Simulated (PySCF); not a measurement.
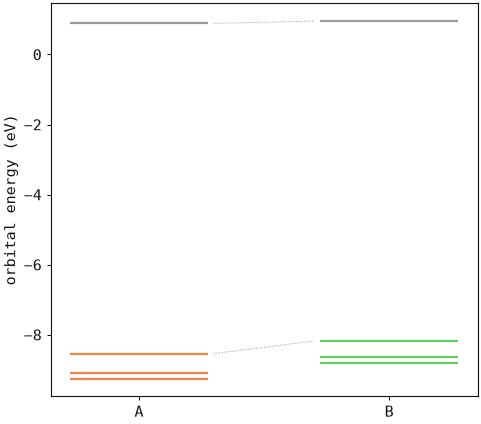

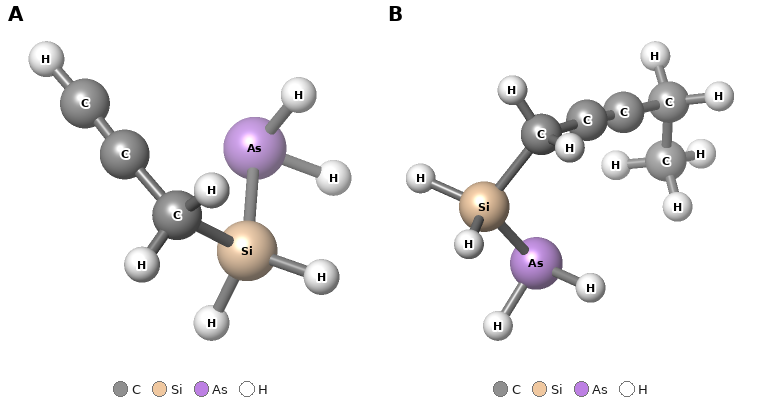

Related molecules: A is C₃H₇AsSi, SMILES C#CC[SiH2][AsH2]; B is C₅H₁₁AsSi, SMILES CCC#CC[SiH2][AsH2]. Frontier orbital energies, CAM-B3LYP/def2-SVPD in PySCF 2.14.0, at a GFN2-xTB geometry (no frequency check); drawn are at most three filled levels and, in grey, the LUMO with any level within 0.03 eV of it; dotted lines join the HOMOs and the LUMOs.

What does the change do to the frontier levels?

From A to B the HOMO rises by 0.36 eV and the LUMO rises by 0.07 eV, so the separation goes from 9.43 to 9.13 eV.

Caveats, for all or some of the runs: empty levels above zero depend strongly on the basis; one conformer of a flexible molecule; the tight-binding geometry is rougher than a DFT one and adds to the error.

Run times: of two timed runs behind this (TDDFT CAM-B3LYP/def2-SVPD; inputs of 12 to 18 atoms), the shorter needed 75 s of wall time and the longer 4.3 min, on one thread of Intel Xeon at 2.5 GHz. The hosts were shared, so the times are rough.
